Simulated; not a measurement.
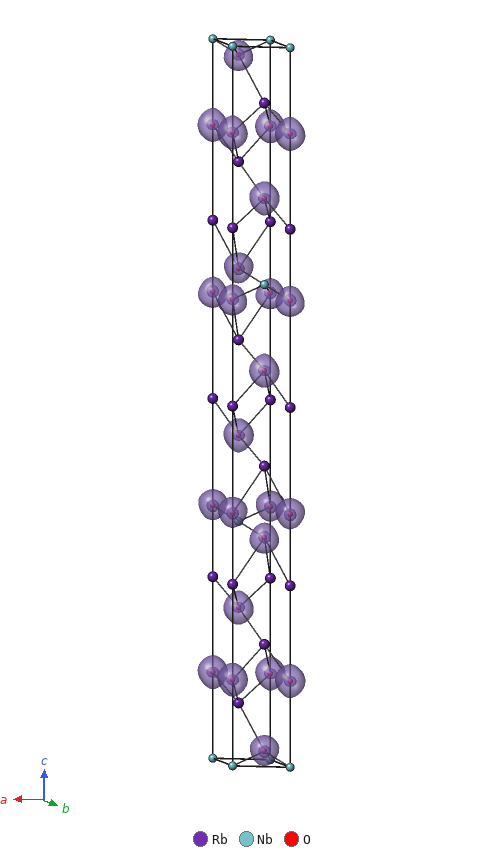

Rb3NbO4. Isosurface of the ELF at 0.7 (purple), seen at an oblique angle. Only the valence region is drawn (cores and ρ < 0.01 e/Å³ removed). Sticks mark near contacts.

Space group R-3m; a cell that goes back to a database of computed crystals (as listed there, or changed since), not necessarily the ambient phase; started from the Mg3ZnO4-166 prototype, which need not be the ambient phase.

Method: DFT, r2SCAN+rVV10, plane waves, PAW.

What do the ELF domains correspond to?

Answer. The ELF exceeds this value in twelve regions wrapped around O (the valence shell of each), counted in one cell of 24 atoms. Regions shared between cells count once.

Values along some short contacts:
Nb–O (2.13 Å): the ELF peaks at about 0.85 in the valence shell of O, 0.6 Å from its nucleus, and drops to about 0.20 between the two atoms (no localised pair shows between them). Rb–O (2.58 Å): the ELF is about 0.10 at the midpoint; a closed-shell, largely ionic contact.

The r2SCAN+rVV10 relaxation behind this (8 atoms in its input) took 3.2 min (wall time) on 4 threads of Arm Neoverse V1, with a peak memory of 1.2 GiB. Command: `dft run input.yaml --threads 4 --pin off --max-ram 4608MiB --backend cpu --events-out ev --progress --plain --runs-dir out`. The host was shared, and the program was a development build.
